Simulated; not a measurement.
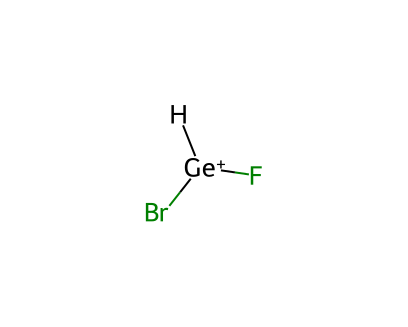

Source: calculation with the program.

The species has charge +1 and is a spin singlet.

### Write the SMILES.

[F][GeH+][Br]

### What is the molecular formula?

BrFGeH, charge +1.

### An optimisation with PBE0-D4/def2-TZVP gave a structure of which point group?

Cs.

The PBE0-D4/def2-TZVP relaxation behind this (4 atoms in its input) took 24 s of wall time on 2 threads of Arm Neoverse V1. The host was shared, so the time is rough. The program was a development build.
